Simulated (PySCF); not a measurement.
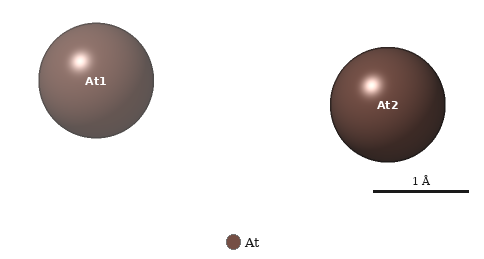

The structure (ball-and-stick view, seen at a tilt; atoms are numbered from 1 in the order of the input).

# At2 (charge −1): single-point calculation

At2, charge −1, multiplicity 2, computed with UKS B3LYP, At def2-SVP with ECP60; non-relativistic Hamiltonian with a scalar-relativistic core potential; density fitting (PySCF 2.14.0).

It belongs to a series of runs on one base structure; here: finer grid at the relaxed geometry.

**The program's output**
```
init E= -525.260205885884
  HOMO = -0.0418475727701  LUMO = 0.0260597652573  gap/eV = 1.84785
cycle= 1 E= -525.260205887019  delta_E= -1.13e-09  |g|= 3.16e-06  |ddm|= 7.92e-05
  HOMO = -0.0418469091963  LUMO = 0.0260603922445  gap/eV = 1.84785
cycle= 2 E= -525.260205887022  delta_E= -3.07e-12  |g|= 1.67e-06  |ddm|= 6.7e-06
  HOMO = -0.0418474908087  LUMO = 0.0260598024938  gap/eV = 1.84785
Extra cycle  E= -525.260205887022  delta_E= -4.55e-13  |g|= 1.2e-06  |ddm|= 5.86e-06
converged SCF energy = -525.260205887022  <S^2> = 0.75163873  2S+1 = 2.0016381
```

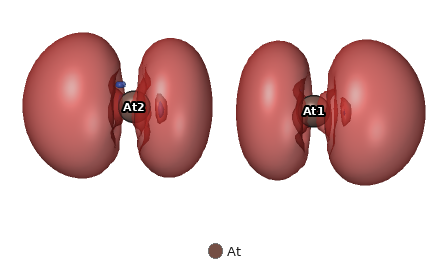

Isosurfaces of the spin density at +0.008 (red) and −0.008 e/Å³ (blue), seen from the side. The unpaired spin (1 electron) lies mostly on At1 (about 0.5) and At2 (about 0.5), in electrons by Hirshfeld's partition.

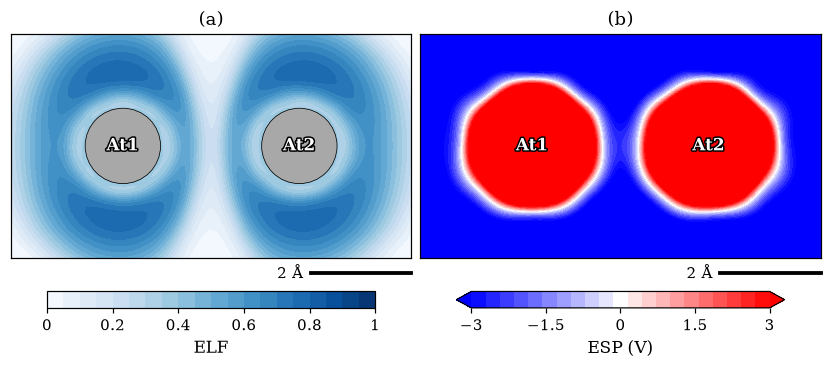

(a) electron localisation function; (b) molecular electrostatic potential on a plane that holds the molecular axis. Grey discs, where drawn, cover atomic cores. At–At (3.51 Å): the ELF peaks at about 0.50 in the valence shell of At, 1.2 Å from its nucleus, and drops to about 0.20 between the two atoms.

This output came from the following input.

**Input**
```python
mol = gto.M(atom='''
At    -0.00000    -0.00000     1.75608
At     0.00000     0.00000    -1.75608''',
    basis={'At': 'def2-SVP'},
    ecp={'At': 'def2-SVP'},
    charge=-1, spin=1)
mf = dft.UKS(mol, xc='B3LYP')
mf.grids.atom_grid = (75, 302)  # f atoms: at least (60, 302), unpruned
mf = mf.density_fit()  # At def2-universal-JKFIT
mf.conv_tol = 1e-09; mf.max_cycle = 55
mf.kernel(dm0)
```

The script is an equivalent of the set-up of the self-consistent field. The run itself was carried out by a driver, which started from the orbitals of the step before it where there was one and computed the further properties.

Run as:
```bash
OMP_NUM_THREADS=2 python <driver script>
```

**Results in brief**

```tsv
quantity	value
outcome	converged
total energy	−525.260206 hartree
⟨S²⟩	0.752
largest force (length of the vector)	0.013 eV/Å
hardware	2 threads of Arm Neoverse V2, 24 GiB of memory available, shared host
wall time	2.2 s (CPU time 4.4 s)
peak memory	0.46 GiB
```
